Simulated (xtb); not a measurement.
## Run report: C₃H₉NSSi, frequency calculation (part 1 of 2)

The run: frequency calculation of C₃H₉NSSi, SMILES CC(=S)N(C)[SiH3]. Method and program: GFN1-xTB (xtb 6.7.1).

The geometry was optimised with GFN1-xTB.

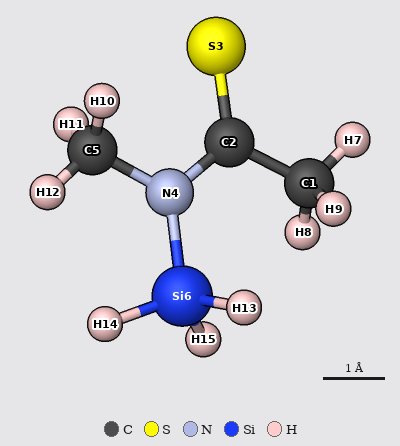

**Figure 1.** The structure (ball-and-stick view, seen at a tilt; atoms are numbered from 1 in the order of the input). Bond lengths as drawn: C–C 1.51 Å, C–H 1.09 Å, C–N 1.39 to 1.48 Å, C–S 1.63 Å, H–Si 1.45 Å and N–Si 1.76 Å.

### Input file (geom.xyz)
```
15

C     -0.20512200    -1.27049400     1.49491800
C      0.57867100    -0.95054900     0.25028500
S      1.80098800    -1.90055600    -0.26134700
N      0.17092600     0.20249100    -0.40366500
C      0.96346800     0.48278000    -1.61876900
Si    -1.14058500     1.24657600     0.12464700
H      0.17815800    -2.18459900     1.94503600
H     -1.26305800    -1.41545800     1.26031000
H     -0.12051600    -0.46116400     2.22514700
H      2.01494000     0.59296900    -1.34709800
H      0.87325300    -0.35656700    -2.31079700
H      0.60588500     1.39639200    -2.09528700
H     -0.85152300     1.79241200     1.43587800
H     -1.21620600     2.31453500    -0.84974000
H     -2.38928700     0.51122400     0.15048300
```

### File .CHRG
```
0
```

### File .UHF
```
0
```

### File input.inp
```
$hess
   step=0.001
$end
```

Command:
```bash
xtb --gfn1 --hess --input input.inp -P 1 -- geom.xyz | tee run.log
```

### Output
```
* xtb version 6.7.1
   ID    Z sym.   atoms
    1    6 C      1, 2, 5
    2   16 S      3
    3    7 N      4
    4   14 Si     6
    5    1 H      7-15

           -------------------------------------------------
          |                Calculation Setup                |
           -------------------------------------------------

          program call               : xtb --gfn1 --hess --input input.inp -P 1 -- geom.xyz
          coordinate file            : geom.xyz
          omp threads                :                     1

########################################################################
[WARNING] Please study the warnings concerning your input carefully
-1- prog_main_parseArguments: The use of '--gfn1' is discouraged, please use '--gfn 1' next time
########################################################################

           -------------------------------------------------
          |                 G F N 1 - x T B                 |
           -------------------------------------------------

      * Hamiltonian:
        H0-scaling (s, p, d)           1.850000    2.250000    2.000000
        zeta-weighting                 0.000000
      * Dispersion:
        s8                             2.400000
        a1                             0.630000
        a2                             5.000000
        s9                             0.000000
      * Repulsion:
        kExp                           1.500000
        rExp                           1.000000
      * Coulomb:
        alpha                          2.000000
        third order                    atomic
        anisotropic                    false
      * Halogen bond correction:
        rad-scale                      1.300000
        damping                        0.440000

          ...................................................
          :                      SETUP                      :
          :.................................................:
          :  # basis functions                  54          :
          :  # atomic orbitals                  52          :
          :  # shells                           32          :
          :  # electrons                        36          :
          :  # halogen bonds                     0          :
          :  max. iterations                   250          :
          :  Hamiltonian                  GFN1-xTB          :
          :  restarted?                      false          :
          :  GBSA solvation                  false          :
          :  PC potential                    false          :
          :  electronic temp.          300.0000000     K    :
          :  accuracy                    1.0000000          :
          :  -> integral cutoff          0.2500000E+02      :
          :  -> integral neglect         0.1000000E-07      :
          :  -> SCF convergence          0.1000000E-05 Eh   :
          :  -> wf. convergence          0.2000000E-04 e    :
          :  Broyden damping             0.4000000          :
          :  net charge                          0          :
          :  unpaired electrons                  0          :
          ...................................................

 iter      E             dE          RMSdq      gap      omega  full diag
   1    -20.0669971 -0.200670E+02  0.705E+00    3.41       0.0  T
   2    -20.1113531 -0.443560E-01  0.467E+00    2.08       1.0  T
   3    -20.0896479  0.217052E-01  0.261E+00    3.65       1.0  T
   4    -20.1507236 -0.610757E-01  0.366E-01    2.69       1.0  T
   5    -20.1516186 -0.894949E-03  0.832E-02    2.59       1.0  T
   6    -20.1517423 -0.123744E-03  0.103E-02    2.61       2.5  T
   7    -20.1517422  0.110600E-06  0.799E-03    2.62       3.2  T
   8    -20.1517428 -0.541454E-06  0.122E-03    2.61      21.1  T
   9    -20.1517428 -0.106171E-07  0.772E-04    2.61      33.5  T
  10    -20.1517428 -0.628707E-08  0.123E-04    2.61     210.2  T
  11    -20.1517428 -0.223356E-09  0.709E-06    2.61    3642.3  T

   *** convergence criteria satisfied after 11 iterations ***

         #    Occupation            Energy/Eh            Energy/eV
      -------------------------------------------------------------
         1        2.0000           -0.8173083             -22.2401
       ...           ...                  ...                  ...
        12        2.0000           -0.4988197             -13.5736
        13        2.0000           -0.4791940             -13.0395
        14        2.0000           -0.4744478             -12.9104
        15        2.0000           -0.4640134             -12.6264
        16        2.0000           -0.4588607             -12.4862
        17        2.0000           -0.3978028             -10.8248
        18        2.0000           -0.3673663              -9.9965 (HOMO)
        19                         -0.2713328              -7.3833 (LUMO)
        20                         -0.2066422              -5.6230
        21                         -0.1759486              -4.7878
        22                         -0.1695822              -4.6146
        23                         -0.1314061              -3.5757
       ...                                ...                  ...
        52                          1.5014493              40.8565
      -------------------------------------------------------------
                  HL-Gap            0.0960335 Eh            2.6132 eV
             Fermi-level           -0.3193496 Eh           -8.6899 eV

 SCC (total)                   0 d,  0 h,  0 min,  0.025 sec
 SCC setup                      ...        0 min,  0.000 sec (  0.565%)
 Dispersion                     ...        0 min,  0.000 sec (  0.271%)
 classical contributions        ...        0 min,  0.000 sec (  0.103%)
 integral evaluation            ...        0 min,  0.006 sec ( 23.633%)
 iterations                     ...        0 min,  0.006 sec ( 25.530%)
 molecular gradient             ...        0 min,  0.012 sec ( 48.711%)
 printout                       ...        0 min,  0.000 sec (  1.131%)

         :::::::::::::::::::::::::::::::::::::::::::::::::::::
         ::                     SUMMARY                     ::
         :::::::::::::::::::::::::::::::::::::::::::::::::::::
         :: total energy             -19.952526024064 Eh    ::
         :: gradient norm              0.000048673423 Eh/a0 ::
         :: HOMO-LUMO gap              2.613204678194 eV    ::
         ::.................................................::
         :: SCC energy               -20.151742771205 Eh    ::
         :: -> electrostatic           0.023917740133 Eh    ::
         :: repulsion energy           0.206164299061 Eh    ::
         :: dispersion energy         -0.006947551920 Eh    ::
         :: halogen bond corr.         0.000000000000 Eh    ::
         :: add. restraining           0.000000000000 Eh    ::
         :: total charge               0.000000000000 e     ::
         :::::::::::::::::::::::::::::::::::::::::::::::::::::

           -------------------------------------------------
          |                Numerical Hessian                |
           -------------------------------------------------
step length          :   0.00100
SCC accuracy         :   0.30000
Hessian scale factor :   1.00000
frozen atoms in %    :   0.00000    0
RMS gradient         :   0.00005
estimated CPU  time      0.04 min

writing file <hessian>.

 projected vibrational frequencies (cm⁻¹)
eigval :       -0.00    -0.00    -0.00     0.00     0.00     0.00
eigval :      -92.85    70.71   179.86   202.87   204.95   261.61
eigval :      303.75   358.42   391.24   478.35   581.34   601.46
eigval :      630.46   823.12   851.05   868.48   869.41   958.28
eigval :      978.93  1072.91  1101.66  1153.62  1220.71  1307.13
eigval :     1357.97  1387.32  1441.07  1441.50  1452.99  1463.81
eigval :     2222.84  2226.62  2241.03  2996.78  3017.98  3029.83
eigval :     3055.78  3068.85  3087.06
           -------------------------------------------------
          |                Property Printout                |
           -------------------------------------------------

    * Orbital Energies and Occupations

         #    Occupation            Energy/Eh            Energy/eV
      -------------------------------------------------------------
         1        2.0000           -0.8173084             -22.2401
       ...           ...                  ...                  ...
         6        2.0000           -0.5819844             -15.8366
         7        2.0000           -0.5559326             -15.1277
         8        2.0000           -0.5546718             -15.0934
         9        2.0000           -0.5430725             -14.7778
        10        2.0000           -0.5339985             -14.5308
        11        2.0000           -0.5108643             -13.9013
        12        2.0000           -0.4988197             -13.5736
        13        2.0000           -0.4791940             -13.0395
        14        2.0000           -0.4744477             -12.9104
        15        2.0000           -0.4640134             -12.6264
        16        2.0000           -0.4588607             -12.4862
        17        2.0000           -0.3978029             -10.8248
        18        2.0000           -0.3673665              -9.9965 (HOMO)
        19                         -0.2713329              -7.3833 (LUMO)
        20                         -0.2066422              -5.6230
        21                         -0.1759486              -4.7878
        22                         -0.1695821              -4.6146
        23                         -0.1314061              -3.5757
        24                         -0.1167632              -3.1773
        25                         -0.1077561              -2.9322
        26                         -0.0821042              -2.2342
        27                         -0.0749797              -2.0403
        28                         -0.0674116              -1.8344
        29                         -0.0651661              -1.7733
       ...                                ...                  ...
        52                          1.5014494              40.8565
      -------------------------------------------------------------
                  HL-Gap            0.0960336 Eh            2.6132 eV
             Fermi-level           -0.3193497 Eh           -8.6899 eV

  Mulliken/CM5 charges         n(s)   n(p)   n(d)
     1C    -0.10226 -0.23740   1.019  3.083  0.000
     2C     0.23200  0.30678   1.078  2.690  0.000
     3S    -0.26401 -0.28525   1.921  4.350 -0.007
     4N    -0.29144 -0.50948   1.467  3.824  0.000
     5C     0.06500 -0.02118   0.989  2.946  0.000
     6Si    0.31819  0.07465   1.235  1.806  0.641
     7H     0.04279  0.09701   0.957  0.000  0.000
     8H     0.04959  0.10585   0.950  0.000  0.000
     9H     0.04958  0.10586   0.950  0.000  0.000
    10H     0.03321  0.09659   0.967  0.000  0.000
    11H     0.03322  0.09659   0.967  0.000  0.000
    12H     0.03228  0.09505   0.968  0.000  0.000
    13H    -0.06606  0.02463   1.066  0.000  0.000
    14H    -0.06603  0.02565   1.066  0.000  0.000
    15H    -0.06607  0.02463   1.066  0.000  0.000

Wiberg/Mayer (AO) data.
largest (>0.10) Wiberg bond orders for each atom

 ---------------------------------------------------------------------------
     #   Z sym  total        # sym  WBO       # sym  WBO       # sym  WBO
```

Run time: the xtb run behind this (15 atoms in its input) took 2 s on one thread of Intel Xeon at 2.7 GHz. The host was shared with other jobs, which can slow a run.
